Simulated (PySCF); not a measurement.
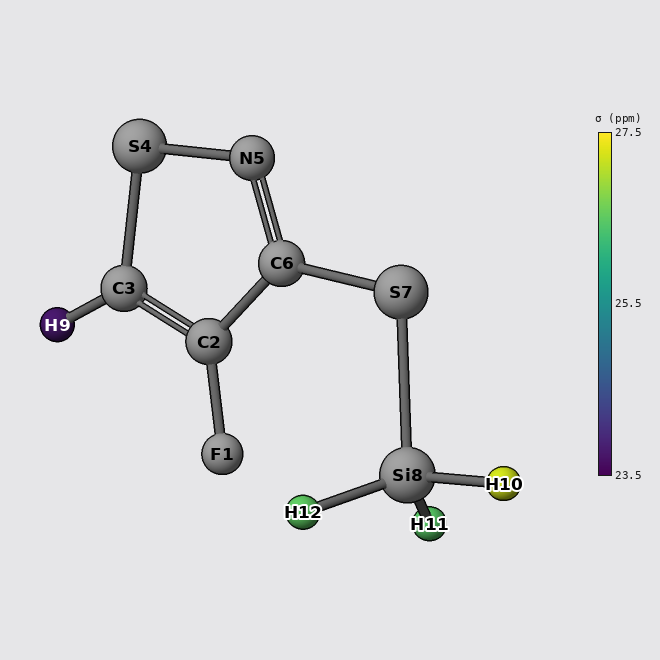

Atoms are coloured by their isotropic NMR shieldings (H only, the others grey). Geometry: an end point of a reaction path computed with GFN2-xTB. Method: GIAO PBE0/pcSseg-1 NMR shielding, non-relativistic, gas phase (PySCF 2.14.0).

**Which H atom is the most shielded (lowest chemical shift)?**

H10 (27.22 ppm).

**Which H atom is the least shielded (highest chemical shift)?**

H9 (23.77 ppm).

**How wide is the range of H shifts?**

3.45 ppm.

List the isotropic NMR shieldings of the H atoms.

| atom | σ (ppm) |
| --- | --- |
| H9 | 23.77 |
| H10 | 27.22 |
| H11 | 26.46 |
| H12 | 26.51 |

Cost: the PBE0/pcSseg-1 NMR shielding run behind this (12 atoms in its input) took 20 s of wall time on one thread of Arm Neoverse V2, with a peak memory of 0.84 GiB. The host was shared with other jobs.
